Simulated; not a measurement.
**Single-point calculation, with input and output: CaC₃**

The run: single-point calculation of CaC₃ (Pm-3n, 8 atoms in the cell). Method and program: DFT, PBE, plane waves, PAW, no spin polarisation.

The structure was made by swapping elements on the sites of another compound; it need not be a known phase. Figures and captions count atoms from 1; the log counts them from 0 in places.

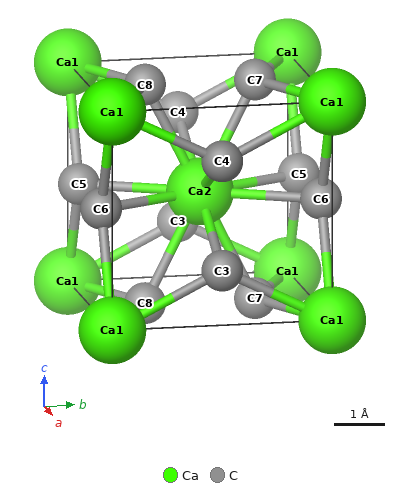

Fig. 1: The structure as given in the input (ball-and-stick view of the cell of the calculation, seen slightly off an axis; atoms are numbered from 1 in the order of the input).

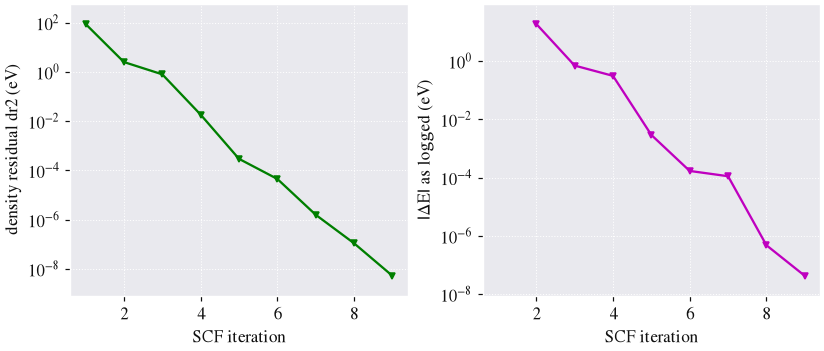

Fig. 2: Convergence of the self-consistent field: density residual dr2 and size of the energy change against the SCF iteration. The residual falls at every step.

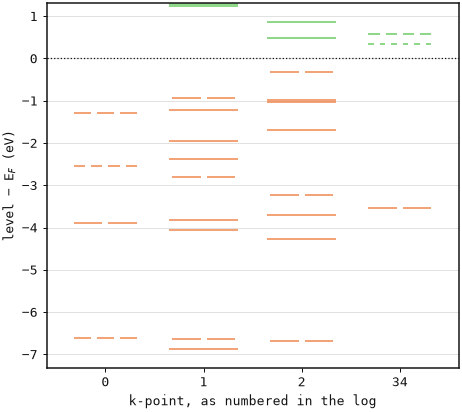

Fig. 3: Kohn–Sham levels near the Fermi level (dotted) at the few k-points that the log prints; levels within 0.02 eV of each other stand side by side. The system is metallic on the full mesh.

The input that produced these results follows, with the program's output.

### The input
```yaml
crystal:
  lattice:
    - [4.4887408133, 0.0, 0.0]
    - [0.0, 4.4887408133, 0.0]
    - [0.0, 0.0, 4.4887408133]
  atoms:
    - { symbol: Ca, position: [0.0, 0.0, 0.0] }
    - { symbol: Ca, position: [0.5, 0.5, 0.5] }
    - { symbol: C, position: [0.0, 0.5, 0.25] }
    - { symbol: C, position: [0.0, 0.5, 0.75] }
    - { symbol: C, position: [0.25, 0.0, 0.5] }
    - { symbol: C, position: [0.75, 0.0, 0.5] }
    - { symbol: C, position: [0.5, 0.75, 0.0] }
    - { symbol: C, position: [0.5, 0.25, 0.0] }
basis:
  ecutwfc: 420
kpoints:
  mp_grid: { grid: [8, 8, 8] }
hamiltonian:
  xc: pbe
scf:
  occupations: { method: gaussian, width: 0.1 }
  algorithm: density_mixing
  initial_density: { chi_scale: 0.3 }
output:
  forces: true
  eigenvalues: true
  stress: true
```

Launch command:
```bash
dft run input.yaml --threads 1 --pin off --max-ram 2560MiB --backend cpu --events-out ev --progress --plain --runs-dir out
```

### What the program printed
```
Engine: dft, aarch64-unknown-linux-gnu
Pseudopotentials: kind: paw
Pseudopotential: Ca, paw, valence charge 10, recommended cutoff 420 eV (normal), Ca.paw
Pseudopotential: C, paw, valence charge 4, recommended cutoff 420 eV (normal), C.paw
Functional definition: PBE
  parameter kappa = 0.804
  parameter beta = 0.06672455060314922
  exchange = pbe_x(kappa = kappa, mu = beta*pi^2/3)
  correlation = pbe_c(beta = beta)
Crystal: 8 atoms, lattice volume = 90.443 Å³
Basis set: ecut = 420 eV, 1791 PW (Γ), exchange–correlation on 64×64×64 points (8 copies of the dense FFT grid, shifted against one another)
Bands: 30, of which v1, the nominal top of the filled ones, is band 22 counted from 1 (21 counted from 0)
Symmetry: 48 space group operations
Space group: Pm-3n (ITA 223), of the structure as read, at distance tolerance 4.5e-5 Å
k-points: 35 of 512
Non-local potential: Ca, projectors of the file, l = 0: 3, l = 1: 2, l = 2: 2
Non-local potential: C, projectors of the file, l = 0: 2, l = 1: 2, l = 2: 1
PAW form: soft (Blöchl's): semilocal exchange-correlation on the pseudo side does not see the compensation charge
PAW one-centre angular grid: Ca, 110 points (default); XC on 64 Gauss nodes
PAW one-centre angular grid: C, 110 points (default); XC on 64 Gauss nodes
Initial density: superposition of atomic densities (chi_scale 0.3, normalization cell, long waves kept (reshape's long-wave potential 0.00 eV rms))
Initial wavefunctions: pseudopotential atomic-orbital guess
Functional: x = pbe(κ = 0.804, μ = 0.2195149727645171), c = pbe(β = 0.06672455060314922)
SCF iter   1: F=—  HF=-5135.852650 eV  |F-HF|=—  |Δ(HF+E_count)|=         —  Δρ=2.33e-1  dr2=8.94e1  ethr=3.10e-3  ⟨swp⟩=9.4  Hψ=6008  notcnv=0
preconditioner: auto → Kerker (q_TF=auto, 2.420 Å⁻¹)  [metal: Δε(μ)=0.048 eV  Ē_g=5.866 eV  σ=0.100 eV  W_gap=0.25  n_scr=18 (ndim 8)  ℏωp=20.7 eV  f_vac=0.000  D(μ)=2.11/eV (n_scr^D=18)]
SCF iter   2: F=—  HF=-5117.064285 eV  |F-HF|=—  |Δ(HF+E_count)|=    1.88e1  Δρ=3.77e-2  dr2=2.53e0  ethr=3.10e-3  ⟨swp⟩=5.4  Hψ=4250  notcnv=0  defer=55
SCF iter   3: F=—  HF=-5116.363082 eV  |F-HF|=—  |Δ(HF+E_count)|=   7.01e-1  Δρ=2.22e-2  dr2=8.01e-1  ethr=3.10e-3  ⟨swp⟩=3.2  Hψ=2306  notcnv=0  defer=49
SCF iter   4: F=—  HF=-5116.052402 eV  |F-HF|=—  |Δ(HF+E_count)|=   3.11e-1  Δρ=4.73e-3  dr2=1.85e-2  ethr=1.82e-3  ⟨swp⟩=3.2  Hψ=2288  notcnv=0  defer=49
SCF iter   5: F=—  HF=-5116.049482 eV  |F-HF|=—  |Δ(HF+E_count)|=   2.92e-3  Δρ=6.98e-4  dr2=2.96e-4  ethr=4.21e-5  ⟨swp⟩=3.0  Hψ=1729  notcnv=0  defer=51
SCF iter   6: F=—  HF=-5116.049652 eV  |F-HF|=—  |Δ(HF+E_count)|=   1.70e-4  Δρ=1.91e-4  dr2=4.51e-5  ethr=6.74e-7  ⟨swp⟩=2.8  Hψ=1648  notcnv=0  defer=49
SCF iter   7: F=—  HF=-5116.049764 eV  |F-HF|=—  |Δ(HF+E_count)|=   1.12e-4  Δρ=3.45e-5  dr2=1.58e-6  ethr=1.02e-7  ⟨swp⟩=2.0  Hψ=1724  notcnv=0  defer=49
SCF iter   8: F=—  HF=-5116.049764 eV  |F-HF|=—  |Δ(HF+E_count)|=   4.80e-7  Δρ=8.41e-6  dr2=1.10e-7  ethr=2.27e-10  ⟨swp⟩=11.7  Hψ=5747  notcnv=0
SCF iter   9: F=-5116.049764 eV  HF=-5116.049764 eV  |F-HF|=4.47e-9  |Δ(HF+E_count)|=   4.28e-8  Δρ=1.87e-6  dr2=5.23e-9  ethr=2.27e-10  ⟨swp⟩=3.1  Hψ=2762  notcnv=0
SCF 1 converged in 9 iterations: F = -5116.049764 eV  dr2 = 5.23e-9
  greatest PAW one-centre occupation: 0.996 electrons in one spin orbital (limit 2), on the Ca atom at site 1 (counted from 0), in its partial waves of l = 0
SCF converged after 9 iterations
Free energy (F): -5116.049764 eV
Harris-Foulkes:  -5116.049764 eV  (|F-HF|=4.47e-9)
Internal energy: -5116.025248 eV  (E = F + TS)
E sigma→0 (E₀):  -5116.037506 eV
Entropy (-TS):   -0.024516 eV (-3.064 meV/atom)
Fermi energy:    8.410204 eV
--- Per-component energies (eV) ---
  E_band       = -155.775845
  E_kinetic    = 1027.881821
  E_local      = -1555.840027  (includes V_loc(G=0)·N_el)
  E_nonlocal   = 298.270681
  E_hartree    = 455.800495
  E_xc         = -549.200406
  E_vxc        = -681.631218  (∫ρ·V_xc dr)
  E_paw        = -2302.030765  (= ΣΔE_a)
  E_vpaw       = -156.055847  (= ΣTr[D̂ρ^β])
  E_aug_tail   = -0.000001  (compensation charges beyond the density's cutoff)
  E_ewald      = -2490.907047
  E_smearing   = -0.024516  (= −TS)
  E_closure    = 0.000000  (closes the sum)
  Σ components = -5116.049764   (vs F -5116.049764, Δ=0.00e0)
--- Forces (eV/Å), atoms counted from 1 ---
  atom   1  Ca    -0.00000000     0.00000000     0.00000000
  atom   2  Ca    -0.00000000    -0.00000000     0.00000000
  atom   3  C      0.00000000     0.00000000     0.00000000
  atom   4  C      0.00000000     0.00000000     0.00000000
  atom   5  C      0.00000000     0.00000000    -0.00000000
  atom   6  C     -0.00000000     0.00000000    -0.00000000
  atom   7  C      0.00000000    -0.00000000     0.00000000
  atom   8  C      0.00000000     0.00000000     0.00000000
  max |Σ_I F_I| component: 5.55e-17 eV/Å
--- Stress (GPa, compression-positive) ---
        0.009522       0.000000       0.000000
        0.000000       0.009522       0.000000
        0.000000       0.000000       0.009522
  P = ⅓ Tr σ = 0.0095 GPa (0.095 kbar)
--- Band table (eV; the first three rows and the last of 35) ---
  k-point 0: bands = ["-29.7718", "-29.7345", "-11.1054", "-11.1054", "-11.1054", "-10.9056", "-10.9056", "-10.9056", "-4.5448", "-1.4544", "-1.4544", "1.7884", "1.7884", "1.7884", "4.5290", "4.5290", "5.8602", "5.8777", "5.8777", "5.8777", "7.1182", "7.1182", "7.1182", "9.7904", "9.7904", "9.7904", "10.0318", "10.0318", "10.0318", "14.4920"]
  k-point 1: bands = ["-29.7701", "-29.7356", "-11.1145", "-11.0969", "-11.0969", "-10.9321", "-10.9122", "-10.9122", "-4.4232", "-1.5410", "-1.3726", "1.5260", "1.7708", "1.7708", "4.3410", "4.5873", "5.6007", "5.6007", "6.0370", "6.4531", "7.1952", "7.4802", "7.4802", "9.6488", "9.6885", "9.7949", "9.7949", "10.1054", "10.1054", "14.0751"]
  k-point 2: bands = ["-29.7654", "-29.7390", "-11.1333", "-11.0731", "-11.0731", "-10.9977", "-10.9316", "-10.9316", "-4.0790", "-1.8337", "-1.1312", "0.9717", "1.7281", "1.7281", "4.1386", "4.7168", "5.1895", "5.1895", "6.7242", "7.3912", "7.4215", "8.0872", "8.0872", "8.8900", "9.2730", "9.8036", "9.8036", "10.3282", "10.3282", "13.0436"]
  k-point 34: bands = ["-29.7476", "-29.7476", "-11.0936", "-11.0936", "-11.0936", "-11.0936", "-11.0936", "-11.0936", "-0.8901", "-0.8901", "-0.8901", "-0.8901", "-0.8901", "-0.8901", "4.8608", "4.8608", "8.7553", "8.7553", "8.7553", "8.7553", "8.7553", "8.7553", "8.9918", "8.9918", "8.9918", "8.9918", "9.7617", "9.7617", "9.7617", "9.7617"]
```

### Key numbers

- outcome: converged
- space group (tolerance 0.01 Å): Pm-3n (223)
- electrons treated: 44
- free energy: −5116.0498 eV
- Fermi energy: 8.410 eV
- gap on the k-point mesh: none (metallic)
- pressure: 0.01 GPa
- largest force (length of the vector): under 0.001 eV/Å
- hardware: 1 thread of Arm Neoverse V2, 24 GiB of memory available, shared host
- wall time: 5.9 s
- peak memory: 0.33 GiB

### Remarks

Settings chosen away from the usual ones: scf.algorithm set to density_mixing; scf.initial_density.chi_scale set to 0.3.
